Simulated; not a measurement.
# λ, α²F and ρ(T) of TiInPt in the AlB2 type, part 2 of 3

Question: is the lattice of TiInPt in the AlB2 type stable, and if so, what are its coupling constant and resistivity?

DFT PBE, scalar-relativistic, plane waves, PAW; PAW set soft_1.

So far. Step 2 (Rough relaxation): The largest force is now zero by symmetry and the largest stress component 0.017 GPa. Step 3 (Relaxation): The largest force is now zero by symmetry and the largest stress component 0.0055 GPa. The relaxed cell has a = 4.616, c = 2.878 Å (conventional setting).

The structure was built from a prototype and need not be the compound's stable phase.

## (4) Tight relaxation

No force is left; the cell is relaxed once more with another smearing and tight thresholds.

input.yaml

```yaml
crystal:
  lattice:
    - [4.6159072983, 0.0, 0.0]
    - [-2.3079536491, 3.9974929819, 0.0]
    - [0.0, 0.0, 2.8776858176]
  atoms:
    - { symbol: Ti, position: [0.0, 0.0, 0.0] }
    - { symbol: In, position: [0.3333333333, 0.6666666667, 0.5] }
    - { symbol: Pt, position: [0.6666666667, 0.3333333333, 0.5] }
kpoints:
  mp_grid: { grid: [6, 6, 10] }
hamiltonian:
  xc: pbe
  pseudopotentials: { kind: paw, paw: { folder: soft_1 } }
scf:
  occupations: { method: methfessel_paxton, width: 0.2 }
output:
  forces: true
  stress: true
  eigenvalues: true
relax:
  adjacent_minimum: "off"
  f_tol: 0.001
  max_steps: 60
  cell: { stress_tol: 0.01 }
```

Launch:

```console
$ dft run input.yaml --threads 4 --pin off --max-ram 12288MiB --backend cpu --events-out ev --progress --plain --runs-dir out
```

Numbers of over 12 decimals in the logs are rounded to 6 here.

The log of the run:

```text
[the first part of the log is left out]
  E_vxc        = -508.061090  (∫ρ·V_xc dr)
  E_paw        = -14734.696157  (= ΣΔE_a)
  E_vpaw       = -767.717944  (= ΣTr[D̂ρ^β])
  E_aug_tail   = 0.001149  (compensation charges beyond the density's cutoff)
  E_ewald      = -4981.168309
  E_smearing   = 0.001634  (= −TS)
  E_closure    = 0.000000  (closes the sum)
  Σ components = -20623.647263   (vs F -20623.647263, Δ=0.00e0)
[...]
--- Stress (GPa, compression-positive) ---
        0.001946      -0.000000      -0.000000
       -0.000000       0.001946       0.000000
       -0.000000       0.000000      -0.003934
  P = ⅓ Tr σ = -0.0000 GPa (-0.000 kbar)
--- Band table (eV; the first three rows and the last of 42) ---
[...]
--- Relaxed structure (3 steps of the walk, 2 accepted, 1 SCFs on fresh bases) ---
[...]
cell:  # Å, volume = 53.1012 Å³
    - [4.617287, -2.887608927994375e-11, 0]
    - [-2.308644, 3.998688, 0]
    - [0, 0, 2.876074]
  atoms:
    - { symbol: Ti, position: [0, 0, 0] }
    - { symbol: In, position: [0.333333, 0.666667, 0.500000] }
    - { symbol: Pt, position: [0.666667, 0.333333, 0.500000] }
```

Run time: 5.7 s. Hardware: 4 threads of Arm Neoverse V2, shared host; peak memory 0.44 GiB; 21 s of CPU time.

Little changed from the start: no atom moved by 0.005 Å and no cell edge by 0.1 %.

This step gave:

```
pressure : -1.37e-5 GPa
```

The largest force is now zero by symmetry and the largest stress component 0.0039 GPa, small enough for phonons.

## (5) Lattice stability: q 2×2×2, k 4×4×6

Couplings are defined for a stable lattice alone, so phonons come first.

input.yaml

```yaml
crystal:
  lattice:
    - [4.6172870642, 0.0, 0.0]
    - [-2.3086435321, 3.9986878942, 0.0]
    - [0.0, 0.0, 2.8760738669]
  atoms:
    - { symbol: Ti, position: [0.0, 0.0, 0.0] }
    - { symbol: In, position: [0.3333333333, 0.6666666667, 0.5] }
    - { symbol: Pt, position: [0.6666666667, 0.3333333333, 0.5] }
kpoints:
  mp_grid: { grid: [4, 4, 6] }
hamiltonian:
  xc: pbe
  pseudopotentials: { kind: paw, paw: { folder: soft_1 } }
scf:
  occupations: { method: methfessel_paxton, width: 0.2 }
output:
  eigenvalues: true
phonons:
  method: dfpt
  qmesh: [2, 2, 2]
  temperatures: { t_max: 1000, t_step: 50 }
  qpath:
    path:
      - [[0.0, 0.0, 0.0], [0.5, 0.0, 0.0], [0.33333333, 0.33333333, 0.0], [0.0, 0.0, 0.0], [0.0, 0.0, 0.5], [0.5, 0.0, 0.5], [0.33333333, 0.33333333, 0.5], [0.0, 0.0, 0.5]]
      - [[0.5, 0.0, 0.5], [0.5, 0.0, 0.0]]
      - [[0.33333333, 0.33333333, 0.5], [0.33333333, 0.33333333, 0.0]]
    npoints: 10
```

The log of the run:

```text
[...]
Crystal: 3 atoms, lattice volume = 53.101 Å³
Basis set: ecut = 420 eV, 1023 PW (Γ), exchange–correlation on 64×64×40 points (8 copies of the dense FFT grid, shifted against one another)
Bands: 26, of which v1, the nominal top of the filled ones, is band 22 counted from 1 (21 counted from 0)
Symmetry: 12 space group operations
k-points: 16 of 96 (time reversal used)
[...]
SCF iter   1: F=—  HF=-20633.331931 eV  |F-HF|=—  |Δ(HF+E_count)|=         —  Δρ=3.81e-1  dr2=1.72e2  ethr=3.10e-3  ⟨swp⟩=4.1  Hψ=1439  notcnv=0
[...]
SCF iter  13: F=-20623.621573 eV  HF=-20623.621573 eV  |F-HF|=3.64e-12  |Δ(HF+E_count)|=  3.64e-11  S|Δr|=    0.00e0  Δρ=8.92e-8  dr2=3.49e-12  ethr=1.00e-12  ⟨swp⟩=5.4  Hψ=1768  notcnv=0
SCF 1 converged in 13 iterations: F = -20623.621573 eV  dr2 = 3.49e-12
[...]
phonons: the bands overlap, so this run is a metal and interpolates without the dipole-dipole term. If the crystal is really an insulator or semiconductor, its LO-TO splitting is missing
NSCF: frozen V_eff on 16 k-points
[...]
DFPT response loops at q = (0, 0, 0) (fractional): preconditioner auto → Kerker (q_TF=auto, 2.634 Å⁻¹) (partly filled bands, converged f_vac=0.000); β = 1.00, the filter's whole step (`scf.mixing.beta` (0.50) is not read by the response loops under this deck's `scf.mixing.preconditioner`; to damp them name `kerker` or `kerker_dos`, under which they read `scf.mixing.beta`, and type it under 1.00, their step now; both keys bind the ground state too); Broyden in place of MSR1
[...]
SCF converged after 13 iterations
Stability not checked: this state was not tested for a lower state beside it, because cold or Methfessel-Paxton smearing, or corrected tetrahedra, fill the levels in a way that the test cannot read (fill_not_monotonic; see scf.lower_state_search)
Free energy (F): -20623.621573 eV
[...]
Internal energy: -20623.618831 eV  (E = F + TS)
E sigma→0 (E₀):  -20623.620888 eV
Entropy (-TS):   -0.002743 eV (-0.914 meV/atom)
Fermi energy:    16.406202 eV
[...]
--- Band table (eV; the first three rows and the last of 16) ---
  k-point 0: bands = [... 18 lower, 14.3568, 15.1603, 15.1603, 15.4460, 18.3625, 18.3625, 18.3966, 20.5592]
  k-point 1: bands = [... 18 lower, 13.4781, 15.9668, 15.9668, 16.0132, 17.8314, 17.8314, 18.5967, 21.3849]
  k-point 2: bands = [... 18 lower, 13.1955, 16.6774, 16.8773, 16.8773, 17.3492, 17.3492, 19.1050, 19.9681]
  k-point 15: bands = [... 18 lower, 14.0621, 14.9080, 15.8758, 16.0742, 16.8254, 17.6810, 18.8525, 19.6274]
--- Phonons (Γ-DFPT): 6 representative perturbations + reference (Σ response iterations 18) ---
  ASR residual: 6.664e-5 → 0.000e0 eV/Å²; symmetrization residual: 1.019e-5 eV/Å²
  ASR residual per site (eV/Å²): 2.20e-5 6.66e-5 2.25e-5
  Γ frequencies (cm⁻¹): 0.00 0.00 0.00 44.24 143.34 164.99 164.99 211.94 211.94
--- Phonons (arbitrary-q DFPT): 4 irreducible q on the 2×2×2 mesh ---
  q = [0.0000, 0.0000, 0.0000] (star 1, of the zone-centre solve; hermiticity 1.68e-6, symmetrization 1.21e-12): -0.00 -0.00 0.00 44.24 143.34 164.99 164.99 211.94 211.94
  q = [0.0000, 0.0000, -0.5000] (star 1, 6 solved perturbations in 132 linear systems a pass and spin channel, the states on 28 of 96 k-point pairs; hermiticity 1.63e-6, symmetrization 1.15e-7): 44.76 44.76 113.08 152.72 152.72 183.19 187.35 187.35 234.02
  q = [0.0000, -0.5000, 0.0000] (star 3, 9 solved perturbations on 28 of 96 k-point pairs; hermiticity 1.12e-4, symmetrization 8.06e-5): 24.73 41.94 59.93 90.87 128.61 145.18 149.88 195.38 223.31
[...]
sum rule: each row above includes the acoustic sum rule's correction from the zone centre's row sums; it moved no ω² by more than (0.40 cm⁻¹)²
  mesh force constants: q→R imaginary residual 1.54e-17; ASR residual 6.664e-5 → 0.000e0 eV/Å²; symmetrization residual 7.994e-15 eV/Å²
  interpolated dispersion: 93 rows × 9 modes
  density of states and harmonic sums: on the 16×16×22 q-mesh, interpolated from the force constants of a 2×2×2 supercell (no non-analytic term)
  largest difference from the sums on the solved wave vectors: F 6.27e-2 eV, S 9.50e-5 and C_V 3.23e-5 eV/K
  zero-point energy: 0.074970 eV/cell   skipped modes (ω ≤ 0): 3   left out of the sums: 5.92e-5 of the cell's modes: C_V's classical limit lies that fraction below 3 k_B per atom; for a crystal, a wire or a layer, F and S can be off by more, and a phonons.interpolated_qmesh denser along its periods is the remedy for the sampling
```

The job ended after 29 s (4 threads; peak memory 0.52 GiB).

The column dr2 measures how far the density is from self-consistency, as an energy; F and HF (Harris–Foulkes) agree once it is small.

This step gave:

```yaml
zero_point_energy: 0.07497 eV/cell
share_of_imaginary_modes_in_the_plain_interpolation_between_solved_wavevectors: 0
highest_frequency_solved_or_plainly_interpolated: 234.0 cm⁻¹
debye_temperature_second_moment: 271 K
```

Solved on the 2×2×2 mesh alone; all other wavevectors are interpolated. The phonon branches at the labelled points (cm⁻¹):

| point | branch 1 | branch 2 | branch 3 | branch 4 | branch 5 | branch 6 | branch 7 | branch 8 | branch 9 |
| --- | --- | --- | --- | --- | --- | --- | --- | --- | --- |
| Γ | 0 | 0 | 0 | 44 | 143 | 165 | 165 | 212 | 212 |
| M | 25 | 42 | 60 | 91 | 129 | 145 | 150 | 195 | 223 |
| K | 23 | 44 | 64 | 107 | 107 | 126 | 169 | 204 | 215 |
| Γ | 0 | 0 | 0 | 44 | 143 | 165 | 165 | 212 | 212 |
| A | 45 | 45 | 113 | 153 | 153 | 183 | 187 | 187 | 234 |
| L | 56 | 104 | 120 | 156 | 156 | 160 | 185 | 192 | 214 |
| H | 32 | 120 | 122 | 152 | 162 | 162 | 182 | 184 | 215 |
| A | 45 | 45 | 113 | 153 | 153 | 183 | 187 | 187 | 234 |
| jump to L | 56 | 104 | 120 | 156 | 156 | 160 | 185 | 192 | 214 |
| M | 25 | 42 | 60 | 91 | 129 | 145 | 150 | 195 | 223 |
| jump to H | 32 | 120 | 122 | 152 | 162 | 162 | 182 | 184 | 215 |
| K | 23 | 44 | 64 | 107 | 107 | 126 | 169 | 204 | 215 |

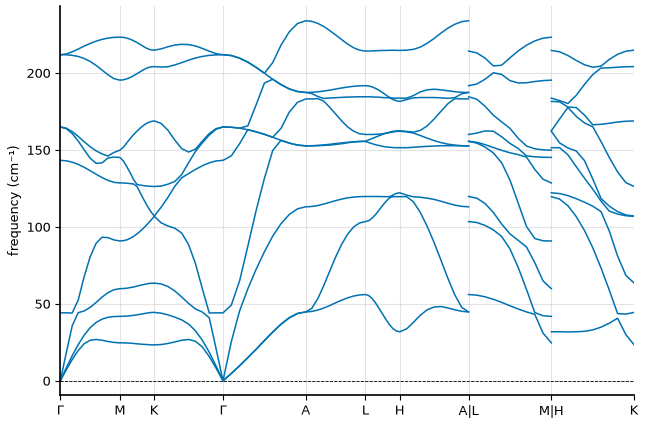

Phonon branches along the path.

Lowest modes at the softest wavevector of the mesh. The modes at q = (0.500, 0.000, 0.000) (shares of kinetic energy by element, %):

| mode | frequency (cm⁻¹) | Ti % | In % | Pt % |
| --- | --- | --- | --- | --- |
| 1 | 24.7 | 0 | 0 | 100 |
| 2 | 41.9 | 4 | 34 | 62 |
| 3 | 59.9 | 4 | 96 | 0 |
| 4 | 90.9 | 14 | 15 | 71 |
| 5 | 128.6 | 96 | 4 | 0 |
| 6 | 145.2 | 64 | 14 | 22 |

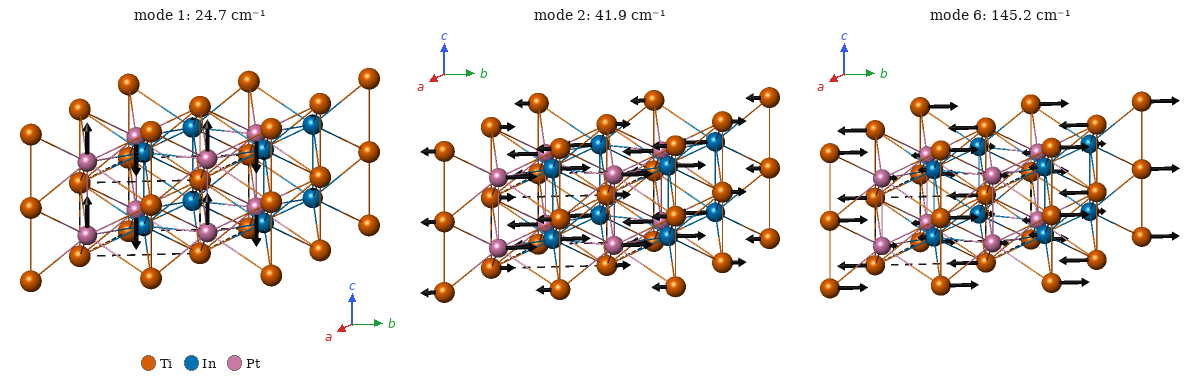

Displacement patterns of modes 1, 2 and 6 at q = (0.500, 0.000, 0.000); arrows are exaggerated. 2×2×2 cells are drawn. Some periodic images of atoms are drawn too.

Among the solved wavevectors the lowest mode, translations apart, is 24.7 cm⁻¹, so these are real on this k mesh.

## (6) Coupling and resistivity: q 2×2×2, k 4×4×6, scattering 8×8×8

The cheapest meshes give a first estimate and the cost of a run.

input.yaml: that of step 5 with these lines changed.

```diff
@@ -28 +28,6 @@
     npoints: 10
+  electrical_resistivity:
+    mesh: [8, 8, 8]
+    temperatures: [20.0, 50.0, 77.0, 100.0, 150.0, 200.0, 300.0, 400.0, 600.0, 800.0]
+  superconductivity: { mesh: [8, 8, 8], eliashberg_equations: false }
+  electron_occupations: "off"
```

The log of the run:

```text
[...]
Crystal: 3 atoms, lattice volume = 53.101 Å³
Basis set: ecut = 420 eV, 1023 PW (Γ), exchange–correlation on 64×64×40 points (8 copies of the dense FFT grid, shifted against one another)
Bands: 26, of which v1, the nominal top of the filled ones, is band 22 counted from 1 (21 counted from 0)
Symmetry: 12 space group operations
k-points: 16 of 96 (time reversal used)
[...]
SCF iter   1: F=—  HF=-20633.331931 eV  |F-HF|=—  |Δ(HF+E_count)|=         —  Δρ=3.81e-1  dr2=1.72e2  ethr=3.10e-3  ⟨swp⟩=4.1  Hψ=1439  notcnv=0
[...]
SCF iter  13: F=-20623.621573 eV  HF=-20623.621573 eV  |F-HF|=3.64e-12  |Δ(HF+E_count)|=  3.64e-11  S|Δr|=    0.00e0  Δρ=8.92e-8  dr2=3.49e-12  ethr=1.00e-12  ⟨swp⟩=5.4  Hψ=1768  notcnv=0
SCF 1 converged in 13 iterations: F = -20623.621573 eV  dr2 = 3.49e-12
[...]
SCF iter   1: F=—  HF=-20633.331931 eV  |F-HF|=—  |Δ(HF+E_count)|=         —  Δρ=3.81e-1  dr2=1.72e2  ethr=3.10e-3  ⟨swp⟩=4.1  Hψ=1439  notcnv=0
[...]
SCF iter  13: F=-20623.621573 eV  HF=-20623.621573 eV  |F-HF|=7.28e-12  |Δ(HF+E_count)|=  3.64e-11  S|Δr|=    0.00e0  Δρ=9.00e-8  dr2=3.55e-12  ethr=1.00e-12  ⟨swp⟩=3.0  Hψ=915  notcnv=0
SCF 2 converged in 13 iterations: F = -20623.621573 eV  dr2 = 3.55e-12
[...]
SCF converged after 13 iterations
[...]
Free energy (F): -20623.621573 eV
[...]
Internal energy: -20623.618831 eV  (E = F + TS)
E sigma→0 (E₀):  -20623.620888 eV
Entropy (-TS):   -0.002743 eV (-0.914 meV/atom)
Fermi energy:    16.406202 eV
[...]
--- Band table (eV; the first three rows and the last of 16) ---
  k-point 0: bands = [... 18 lower, 14.3568, 15.1603, 15.1603, 15.4460, 18.3625, 18.3625, 18.3966, 20.5592]
  k-point 1: bands = [... 18 lower, 13.4781, 15.9668, 15.9668, 16.0132, 17.8314, 17.8314, 18.5967, 21.3849]
  k-point 2: bands = [... 18 lower, 13.1955, 16.6774, 16.8773, 16.8773, 17.3492, 17.3492, 19.1050, 19.9681]
  k-point 15: bands = [... 18 lower, 14.0621, 14.9080, 15.8758, 16.0742, 16.8254, 17.6810, 18.8525, 19.6274]
[...]
ASR residual: 5.109e-5 → 0.000e0 eV/Å²; symmetrization residual: 7.292e-7 eV/Å²
  ASR residual per site (eV/Å²): 2.84e-5 1.69e-5 5.11e-5
  Γ frequencies (cm⁻¹): 0.00 0.00 0.00 44.24 143.34 164.99 164.99 211.94 211.94
--- Phonons (arbitrary-q DFPT): 4 irreducible q on the 2×2×2 mesh ---
[...]
interpolated dispersion: 93 rows × 9 modes
[...]
--- Electrical resistivity: potentials and phonons of a 2×2×2 supercell ---
  scattering by harmonic phonons alone, with no dipole-dipole term; scattering by other electrons, impurities, surfaces and spin disorder is left out, and so is spin–orbit coupling
  the resistivity is that of a variational response, whose dependence on the energy is improved iteratively
  at the Fermi level of each mesh (of a tensor a third of its trace):
           mesh   spin    states/(eV spin)  plasma energy (eV)         λ      λ_tr    ħω_log (meV)
          8×8×8                     0.9196              4.1265    0.5296    0.6199          10.430
          4×4×4                     0.7722              2.8816    0.3240    0.3769          11.310
  resistivity on the deck's mesh, µΩ·cm:
     T (K)       trace/3  mesh converged            xx            yy            zz    lowest order   relaxation time
     20.00     7.0577e-1              no     9.4077e-1     9.4077e-1     2.3575e-1       9.2457e-1         7.2198e-1
     50.00      4.5057e0              no      5.8382e0      5.8382e0      1.8407e0        5.0939e0          4.4305e0
     77.00      9.4261e0              no      1.1988e1      1.1988e1      4.3016e0        1.0118e1          9.1156e0
    100.00      1.3935e1              no      1.7551e1      1.7551e1      6.7030e0        1.4593e1          1.3383e1
    150.00      2.3566e1              no      2.9419e1      2.9419e1      1.1859e1        2.4197e1          2.2515e1
    200.00      3.2835e1              no      4.0865e1      4.0865e1      1.6777e1        3.3547e1          3.1330e1
    300.00      5.0814e1              no      6.3063e1      6.3063e1      2.6314e1        5.1819e1          4.8447e1
    400.00      6.8504e1              no      8.4860e1      8.4860e1      3.5792e1        6.9885e1          6.5303e1
    600.00      1.0395e2              no      1.2835e2      1.2835e2      5.5165e1        1.0633e2          9.9112e1
    800.00      1.4001e2              no      1.7227e2      1.7227e2      7.5484e1        1.4382e2          1.3355e2
  mean free path at 20 K (of a tensor a third of its trace): 318 nm by what each carries, 256 by the Fermi surface alone
  Hall coefficient in a weak field at 20 K (a third of the trace): 2.414e-10 m³/C (how far it moves between the two finest meshes is not known); by each state's relaxation time: 2.504e-10 m³/C; by a constant relaxation time: 3.351e-10 m³/C
[...]
the resistivity times a path that all electrons share, by the Fermi surface of the deck's mesh alone (a third of the trace): 1.677e-15 Ω·m²
  not converged in the mesh (λ; λ_tr; the resistivity at 20 K by 24.38 %; the resistivity at 50 K by 24.23 %; the resistivity at 77 K by 44.64 %; the resistivity at 100 K by 55.14 %; the resistivity at 150 K by 66.20 %; the resistivity at 200 K by 70.77 %; the resistivity at 300 K by 74.92 %; the resistivity at 400 K by 77.61 %; the resistivity at 600 K by 82.24 %; the resistivity at 800 K by 85.79 %): between neighb [...]
  vibrations of 8 cells: unjudged by the run; compare a larger repeat
  the changes of the potential over all sites missed a rigid shift's by 0.00 % (the site terms' by 0.04 %)
  between the force constants' wavevectors the phonons are obtained by Fourier interpolation alone: phonons.electron_occupations is off
--- Superconductivity: potentials and phonons of a 2×2×2 supercell ---
  pairing by harmonic phonons, in the closed forms alone; spin fluctuations are left out, and so is spin–orbit coupling
           mesh         λ    ħω_log (meV)  μ* declared at (meV)
          8×8×8    0.5296          10.430               15.083
          4×4×4    0.3240          11.310               16.094
  λ by the species' shares of the modes' patterns: Ti 0.1692, In 0.1283, Pt 0.2320
  transition temperature on the deck's mesh (K), isotropic and anisotropic, restricted to the Fermi surface (FSR) and over the full bandwidth (FBW), and the last with the density of states resolved in a narrower window:
        μ*   McMillan   Allen–Dynes      iso. FSR      iso. FBW    aniso. FSR    aniso. FBW  narrow window
      0.08      2.353         2.424             -             -             -             -              -
      0.10      1.830         1.879             -             -             -             -              -
      0.12      1.372         1.406             -             -             -             -              -
      0.13      1.169         1.197             -             -             -             -              -
      0.14      0.984         1.006             -             -             -             -              -
      0.16      0.668         0.681             -             -             -             -              -
      0.20      0.243         0.247             -             -             -             -              -
  not judged without the Eliashberg equations: between neighbouring meshes, the two finest first, λ moves by 38.82 %
  vibrations of 8 cells: unjudged by the run; compare a larger repeat
[...]
```

It took 57 s on 4 threads; peak memory 0.68 GiB; 3.6 min of CPU time.

Numbers from this step:

```
resistivity at 300 K                 : 50.81 μΩ cm, mean of the axes
coupling constant λ                  : 0.5296
density of states at the Fermi level : 0.9196 states/eV a spin and cell
log mean phonon energy ħω_log        : 10.43 meV
transport coupling constant λ_tr     : 0.5934, 0.5934, 0.6728 (xx, yy, zz)
Drude plasma energy                  : 3.304, 3.304, 5.409 eV (xx, yy, zz)
resistivity times mean free path     : 21.47, 21.47, 7.375 × 10⁻¹⁶ Ω m² (xx, yy, zz)
second-moment phonon energy ħω₂      : 15.08 meV
```

Some points of the scattering mesh along the symmetry lines, up to three branches each (those of largest λ), at most 39 rows; the frequencies are those of the scattering step, which can differ from the solved and plainly interpolated ones; single rows converge slowly. Mode couplings:

| q1 | q2 | q3 | branch | ħω (meV) | λ_q | half width (meV) |
| --- | --- | --- | --- | --- | --- | --- |
| 0.375 | 0.25 | 0 | 1 | 2.93 | 0.468 | 0.0116 |
| 0.375 | 0.25 | 0 | 2 | 5.45 | 0.0928 | 0.00796 |
| 0.375 | 0.25 | 0 | 4 | 12.48 | 0.0718 | 0.0323 |
| 0 | 0 | 0.25 | 1 | 3.24 | 0.152 | 0.00462 |
| 0 | 0 | 0.25 | 2 | 3.24 | 0.152 | 0.00462 |
| 0 | 0 | 0.25 | 7 | 23.99 | 0.287 | 0.477 |
| 0.375 | 0 | 0.5 | 3 | 14.78 | 0.054 | 0.0341 |
| 0.375 | 0 | 0.5 | 4 | 19.21 | 0.0813 | 0.0867 |
| 0.375 | 0 | 0.5 | 5 | 19.24 | 0.135 | 0.144 |
| 0 | 0 | 0.5 | 1 | 5.55 | 0.108 | 0.00961 |
| 0 | 0 | 0.5 | 4 | 18.93 | 0.147 | 0.152 |
| 0 | 0 | 0.5 | 5 | 18.93 | 0.147 | 0.152 |
| 0.5 | 0 | 0 | 1 | 3.07 | 0.479 | 0.013 |
| 0.5 | 0 | 0 | 4 | 11.27 | 0.114 | 0.0419 |
| 0.5 | 0 | 0 | 5 | 15.95 | 0.0841 | 0.0618 |

By its own test the run is not converged in the mesh. λ = 0.530 and 50.8 μΩ cm at 300 K. The run's own test puts 75 % between its two finest meshes on the component of the resistivity at 300 K that moves most, so it is not converged. By the run's own test λ moves by 39 % between its two finest scattering meshes.

[end of part 2 of 3]

[Logs are printed without paths, hosts, clocks, repeated set-up lines and the standing remarks that a program may print on its own settings, such as how far it seeks lower states.]

[Hosts, paths, dates, database ids (printed as entryN), source tags and the programs' standing remarks are cut or masked in the printed files.]
